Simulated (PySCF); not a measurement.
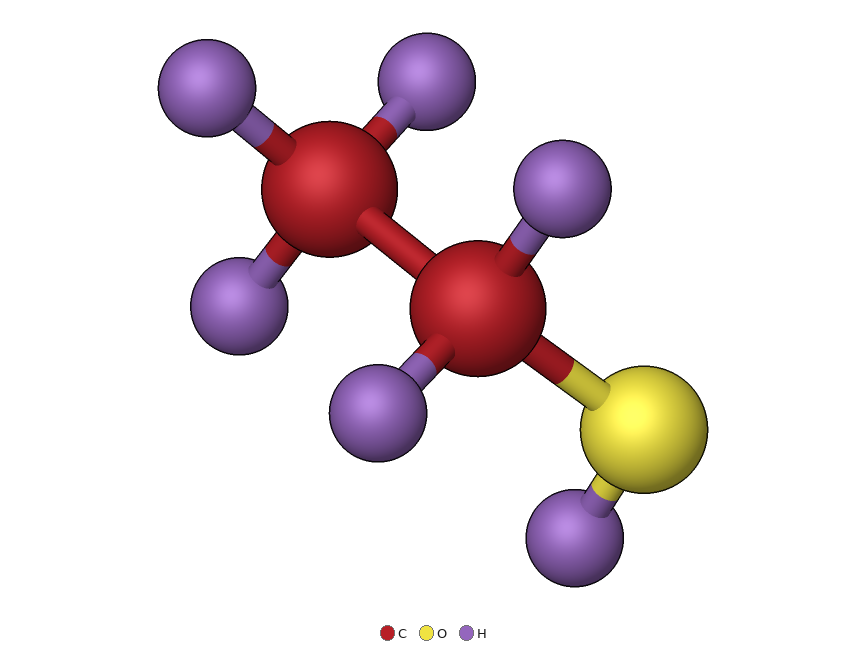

Source: calculation with PySCF.

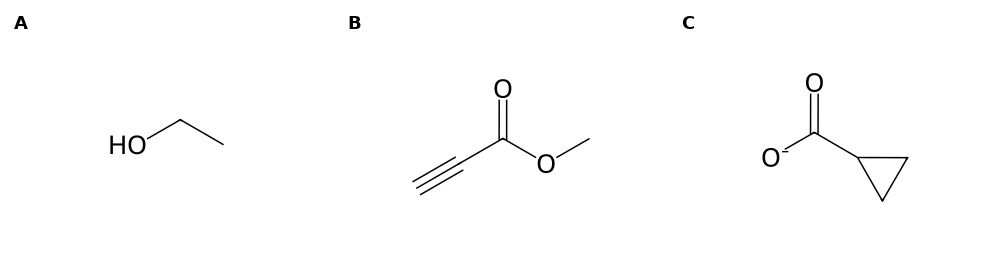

Which structural formula matches the 3D model?

A, `CCO`.

Time and hardware: 3 timed runs behind this (inputs of 9 to 11 atoms) took 16 s to 4 min of wall time each, on one thread of Arm Neoverse N1. The hosts were shared, so the times are rough.
